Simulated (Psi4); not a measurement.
**Molecular dynamics, with input and output: SiH$_{2}$Br$_{2}$ (part 1 of 2)**

System: SiH$_{2}$Br$_{2}$.
Method: MP2/def2-SVP, RHF (Psi4 1.11).

The geometry comes from this level: PBE0-D4/def2-TZVP.

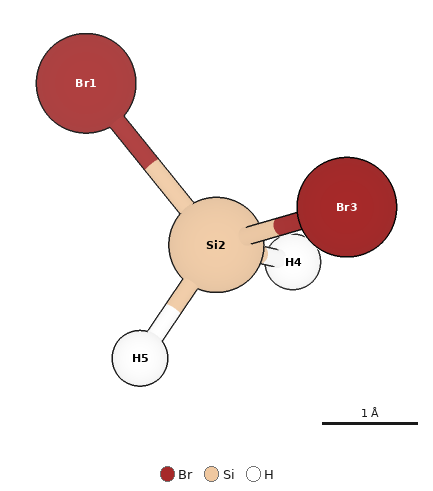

The starting structure (ball-and-stick view, seen at a tilt; atoms are numbered from 1 in the order of the input). Bond lengths as drawn: Br–Si 2.21 Å and H–Si 1.48 Å.

Input (run.py)
```python
import numpy as np
from ase.calculators.psi4 import Psi4
from ase.io import read
from ase import units
from ase.md.velocitydistribution import MaxwellBoltzmannDistribution, Stationary
from ase.md.verlet import VelocityVerlet

atoms = read('br2h2si.xyz')
calc = Psi4(atoms=atoms, method='mp2', basis='def2-SVP', memory='1600MB', num_threads=1, charge=0, multiplicity=1, label='psi4-calc')
calc.psi4.set_options({'num_frozen_docc': 23})
atoms.calc = calc

MaxwellBoltzmannDistribution(atoms, temperature_K=100.0, rng=np.random.default_rng(62))
Stationary(atoms)
dyn = VelocityVerlet(atoms, 0.25 * units.fs)
def show():
    ep, ek = atoms.get_potential_energy(), atoms.get_kinetic_energy()
    print(f'step {dyn.nsteps:3d}  Epot {ep:14.6f}  Ekin {ek:9.6f}  Etot {ep + ek:14.6f} eV  T {atoms.get_temperature():7.1f} K')
dyn.attach(show)
dyn.run(25)
```

File br2h2si.xyz
```
5
Br2H2Si
Br    -1.672690    -1.239290     0.362310
Si     0.158230    -0.046290     0.054680
Br    -0.295570     1.814160    -1.042010
H      1.103430    -0.843230    -0.751710
H      0.706590     0.314640     1.376730
```

Machine: 1 thread of Intel Xeon @ 2.50GHz (Skylake/Cascade Lake), 12 GiB of memory available, shared host.

Command:
```bash
python run.py
```

Output
```
gradient() will perform analytic gradient computation.
    SCF Algorithm Type (re)set to DF.

   => Loading Basis Set <=

    Name: DEF2-SVP
    Role: ORBITAL
    Keyword: BASIS

         ---------------------------------------------------------
                                   SCF
                              RHF Reference
                        1 Threads,   1525 MiB Core
         ---------------------------------------------------------

  ==> Geometry <==

    Molecular point group: c1
    Full point group: C1

    Geometry (in Angstrom), charge = 0, multiplicity = 1:

       Center              X                  Y                   Z               Mass
    ------------   -----------------  -----------------  -----------------  -----------------
         BR          -0.884361511776    -1.467254456138     0.640306736272    78.918337600000
         SI           0.953252041236    -0.276904434309     0.332298826770    27.976926534650
         BR           0.502074426620     1.579824418583    -0.772671433228    78.918337600000
         H            1.850949658560    -1.124930371146    -0.480080571657     1.007825032230
         H            1.622271196134    -0.003141712493     1.620459049888     1.007825032230

  Running in c1 symmetry.

  Rotational constants: A =      0.35215  B =      0.03218  C =      0.02978 [cm^-1]
  Rotational constants: A =  10557.05458  B =    964.69362  C =    892.90777 [MHz]
  Nuclear repulsion =  447.779513862524595

  Charge       = 0
  Multiplicity = 1
  Electrons    = 86
  Nalpha       = 43
  Nbeta        = 43

  ==> Algorithm <==

  SCF Algorithm Type is DF.
  DIIS enabled.
  MOM disabled.
  Fractional occupation disabled.
  Guess Type is SAD.
  Energy threshold   = 1.00e-10
  Density threshold  = 1.00e-10
  Integral threshold = 1.00e-12

  ==> Primary Basis <==

  Basis Set: DEF2-SVP
    Blend: DEF2-SVP
    Number of shells: 38
    Number of basis functions: 92
    Number of Cartesian functions: 99
    Spherical Harmonics?: true
    Max angular momentum: 2

   => Loading Basis Set <=

    Name: (DEF2-SVP AUX)
    Role: JKFIT
    Keyword: DF_BASIS_SCF

  ==> Integral Setup <==

  DFHelper Memory: AOs need 0.046 GiB; user supplied 1.118 GiB.
  SCF_SUBTYPE=INCORE selected. In-core MEM_DF algorithm will be used.
  Using in-core AOs.

  ==> MemDFJK: Density-Fitted J/K Matrices <==

    J tasked:                   Yes
    K tasked:                   Yes
    wK tasked:                   No
    Memory [MiB]:              1144
    Algorithm:                 Core
    Schwarz Cutoff:           1E-12
    Mask sparsity (%):       8.4121
    Fitting Condition:        1E-10

   => Auxiliary Basis Set <=

  Basis Set: (DEF2-SVP AUX)
    Blend: DEF2-UNIVERSAL-JKFIT
    Number of shells: 170
    Number of basis functions: 696
    Number of Cartesian functions: 937
    Spherical Harmonics?: true
    Max angular momentum: 5

  Minimum eigenvalue in the overlap matrix is 8.3394546674E-03.
  Reciprocal condition number of the overlap matrix is 2.1108140198E-03.
    Using symmetric orthogonalization.

  ==> Pre-Iterations <==

  SCF Guess: Superposition of Atomic Densities via on-the-fly atomic UHF (no occupation information).

   -------------------------
    Irrep   Nso     Nmo
   -------------------------
     A         92      92
   -------------------------
    Total      92      92
   -------------------------

  ==> Iterations <==

                           Total Energy        Delta E     RMS |[F,P]|

   @DF-RHF iter SAD: -5430.71930831353711   -5.43072e+03   0.00000e+00
   @DF-RHF iter   1: -5433.91453548874688   -3.19523e+00   1.61674e-02 ADIIS/DIIS
   @DF-RHF iter   2: -5434.19772719282173   -2.83192e-01   8.61590e-03 ADIIS/DIIS
   @DF-RHF iter   3: -5434.29776861281698   -1.00041e-01   4.28041e-04 ADIIS/DIIS
   @DF-RHF iter   4: -5434.29851676088856   -7.48148e-04   9.72422e-05 DIIS
   @DF-RHF iter   5: -5434.29859823611787   -8.14752e-05   2.40008e-05 DIIS
   @DF-RHF iter   6: -5434.29860498576909   -6.74965e-06   4.59148e-06 DIIS
   @DF-RHF iter   7: -5434.29860528439349   -2.98624e-07   1.25834e-06 DIIS
   @DF-RHF iter   8: -5434.29860530979659   -2.54031e-08   2.95036e-07 DIIS
   @DF-RHF iter   9: -5434.29860531082250   -1.02591e-09   4.29072e-08 DIIS
   @DF-RHF iter  10: -5434.29860531084159   -1.90994e-11   1.20308e-08 DIIS
   @DF-RHF iter  11: -5434.29860531084341   -1.81899e-12   3.54412e-09 DIIS
   @DF-RHF iter  12: -5434.29860531084250    9.09495e-13   9.68486e-10 DIIS
   @DF-RHF iter  13: -5434.29860531084341   -9.09495e-13   2.33012e-10 DIIS
   @DF-RHF iter  14: -5434.29860531084614   -2.72848e-12   3.45102e-11 DIIS
  Energy and wave function converged.

  ==> Post-Iterations <==

    Orbital Energies [Eh]
    ---------------------

    Doubly Occupied:

       1A   -489.983613     2A   -489.979501     3A    -68.848968
       4A    -65.152678     5A    -65.148579     6A    -58.524295
       7A    -58.523319     8A    -58.523290     9A    -58.520193
      10A    -58.519230    11A    -58.519194    12A     -9.844432
      13A     -9.840332    14A     -7.459510    15A     -7.455385
      16A     -7.453120    17A     -7.452987    18A     -7.449069
      19A     -7.448900    20A     -6.213943    21A     -4.325062
      22A     -4.323873    23A     -4.322985    24A     -3.201340
      25A     -3.198649    26A     -3.198502    27A     -3.197201
      28A     -3.194559    29A     -3.194372    30A     -3.191918
      31A     -3.191917    32A     -3.187866    33A     -3.187865
      34A     -1.044973    35A     -1.015721    36A     -0.720852
      37A     -0.544743    38A     -0.528465    39A     -0.513354
      40A     -0.443237    41A     -0.437373    42A     -0.424553
      43A     -0.422201

    Virtual:

      44A      0.121847    45A      0.133462    46A      0.176538
      47A      0.185111    48A      0.304254    49A      0.425143
      50A      0.431081    51A      0.438153    52A      0.476882
      53A      0.485639    54A      0.547272    55A      0.614998
      56A      0.660943    57A      0.690786    58A      0.709512
      59A      0.715173    60A      0.719404    61A      0.723697
      62A      0.724946    63A      0.749541    64A      0.781235
      65A      0.800901    66A      0.809234    67A      0.818503
      68A      0.928019    69A      0.932020    70A      0.972056
      71A      1.014821    72A      1.021401    73A      1.074251
      74A      1.145933    75A      1.327244    76A      1.342661
      77A      1.709030    78A      1.825792    79A      1.871507
      80A      1.966622    81A      2.307078    82A      2.454619
      83A      3.887526    84A      3.888598    85A      3.892228
      86A      3.892764    87A      3.921588    88A      3.935684
      89A      3.976910    90A      3.984467    91A      4.128427
      92A      4.133443

    Final Occupation by Irrep:
              A
    DOCC [    43 ]
    NA   [    43 ]
    NB   [    43 ]

  @DF-RHF Final Energy: -5434.29860531084614

   => Energetics <=

    Nuclear Repulsion Energy =            447.7795138625245954
    One-Electron Energy =               -8460.4120111566517153
    Two-Electron Energy =                2578.3338919832808642
    Total Energy =                      -5434.2986053108470514

Computation Completed

Properties will be evaluated at   0.000000,   0.000000,   0.000000 [a0]

Properties computed using the SCF density matrix

 Multipole Moments:

 ------------------------------------------------------------------------------------
     Multipole            Electronic (a.u.)      Nuclear  (a.u.)        Total (a.u.)
 ------------------------------------------------------------------------------------

 L = 1.  Multiply by 2.5417464519 to convert [e a0] to [Debye]
 Dipole X            :         -6.0064779            6.4982040            0.4917260
 Dipole Y            :          1.9398401           -2.0121529           -0.0723128
 Dipole Z            :         -2.0090195            2.1916999            0.1826805
 Magnitude           :                                                    0.5295241

 ------------------------------------------------------------------------------------

	total time  =          1 seconds =       0.02 minutes

  //>>>>>>>>>>>>>>>>>>>>>>>>>>>>>>>>>>>//
  //               DFMP2               //
  //<<<<<<<<<<<<<<<<<<<<<<<<<<<<<<<<<<<//

   => Loading Basis Set <=

    Name: (DEF2-SVP AUX)
    Role: RIFIT
    Keyword: DF_BASIS_MP2

	 --------------------------------------------------------
	                          DF-MP2
	      2nd-Order Density-Fitted Moller-Plesset Theory
	              RMP2 Wavefunction,   1 Threads

	 --------------------------------------------------------

   => Auxiliary Basis Set <=

  Basis Set: (DEF2-SVP AUX)
    Blend: DEF2-SVP-RI
    Number of shells: 98
    Number of basis functions: 344
    Number of Cartesian functions: 431
    Spherical Harmonics?: true
    Max angular momentum: 4

	 --------------------------------------------------------
	                 NBF =    92, NAUX =   344
	 --------------------------------------------------------
	   CLASS    FOCC     OCC    AOCC    AVIR     VIR    FVIR
	   PAIRS      23      43      20      49      49       0
	 --------------------------------------------------------

  DFHelper Memory: AOs need 0.046 GiB; user supplied 1.118 GiB.
  SCF_SUBTYPE=INCORE selected. In-core MEM_DF algorithm will be used.
  Using in-core AOs.

         ------------------------------------------------------------
                                     CPHF
         ------------------------------------------------------------

  ==> Geometry <==

    Molecular point group: c1
    Full point group: C1

    Geometry (in Angstrom), charge = 0, multiplicity = 1:

       Center              X                  Y                   Z               Mass
    ------------   -----------------  -----------------  -----------------  -----------------
         BR          -0.884361511776    -1.467254456138     0.640306736272    78.918337600000
         SI           0.953252041236    -0.276904434309     0.332298826770    27.976926534650
         BR           0.502074426620     1.579824418583    -0.772671433228    78.918337600000
         H            1.850949658560    -1.124930371146    -0.480080571657     1.007825032230
         H            1.622271196134    -0.003141712493     1.620459049888     1.007825032230

  Nuclear repulsion =  447.779513862524595
  Reference energy  = -5434.298605310846142

  ==> Basis Set <==

  Basis Set: DEF2-SVP
    Blend: DEF2-SVP
    Number of shells: 38
    Number of basis functions: 92
    Number of Cartesian functions: 99
    Spherical Harmonics?: true
    Max angular momentum: 2

   Number of roots    =         1
   Preconditioning    =    JACOBI
   Convergence cutoff =     1E-06
   Maximum iterations =       100

  ==> MemDFJK: Density-Fitted J/K Matrices <==

    J tasked:                   Yes
    K tasked:                   Yes
    wK tasked:                   No
    Memory [MiB]:              1144
    Algorithm:                 Core
    Schwarz Cutoff:           1E-12
    Mask sparsity (%):       8.4121
    Fitting Condition:        1E-10

   => Auxiliary Basis Set <=

  Basis Set: (DEF2-SVP AUX)
    Blend: DEF2-UNIVERSAL-JKFIT
    Number of shells: 170
    Number of basis functions: 696
    Number of Cartesian functions: 937
    Spherical Harmonics?: true
    Max angular momentum: 5

  ==> CPHF Iterations <==

  => Iterations <=

             Iter  Converged  Remaining    Residual
  CGR           1          0          1   8.701E-02
  CGR           2          0          1   1.314E-02
  CGR           3          0          1   4.811E-03
  CGR           4          0          1   1.286E-03
  CGR           5          0          1   2.290E-04
  CGR           6          0          1   4.401E-05
  CGR           7          0          1   9.878E-06
  CGR           8          0          1   1.968E-06
  CGR           9          1          0   6.646E-07

    CGRSolver converged.

  ==> DFCorrGrad: Density-Fitted Correlated Gradients <==

    Integrals threads:           1
    Memory [GiB]:            1.118
    Schwarz Cutoff:          0E+00
    Fitting Condition:       1E-10

   => Auxiliary Basis Set <=

  Basis Set: (DEF2-SVP AUX)
    Blend: DEF2-UNIVERSAL-JKFIT
    Number of shells: 170
    Number of basis functions: 696
    Number of Cartesian functions: 937
    Spherical Harmonics?: true
    Max angular momentum: 5

	-----------------------------------------------------------
	 ==================> DF-MP2 Energies <====================
	-----------------------------------------------------------
	 Reference Energy          =   -5434.2986053108461419 [Eh]
	 Singles Energy            =      -0.0000000000000000 [Eh]
	 Same-Spin Energy          =      -0.1673286499252901 [Eh]
	 Opposite-Spin Energy      =      -0.3899071722282291 [Eh]
	 Correlation Energy        =      -0.5572358221535192 [Eh]
	 Total Energy              =   -5434.8558411329995579 [Eh]
	-----------------------------------------------------------
	 ================> DF-SCS-MP2 Energies <==================
	-----------------------------------------------------------
	 SCS Same-Spin Scale       =       0.3333333333333333 [-]
	 SCS Opposite-Spin Scale   =       1.2000000000000000 [-]
	 SCS Same-Spin Energy      =      -0.0557762166417634 [Eh]
	 SCS Opposite-Spin Energy  =      -0.4678886066738749 [Eh]
	 SCS Correlation Energy    =      -0.5236648233156382 [Eh]
	 SCS Total Energy          =   -5434.8222701341619540 [Eh]
	-----------------------------------------------------------

  -Total Gradient:
     Atom            X                  Y                   Z
    ------   -----------------  -----------------  -----------------
       1        0.002198646329    -0.000479409658    -0.002473764784
       2       -0.007040669499     0.008785098795     0.001965707188
       3       -0.000488256634    -0.002043360784    -0.000941586321
       4        0.000915673972    -0.003082684701     0.000957954006
       5        0.004414605657    -0.003179643815     0.000491689686

	total time  =          5 seconds =       0.08 minutes
```

Time and hardware: the Psi4 run behind this (5 atoms in its input) took 2.6 min of wall time on one thread of Intel Xeon Platinum 8259CL (Skylake/Cascade Lake). The machine was shared, so the time is rough.
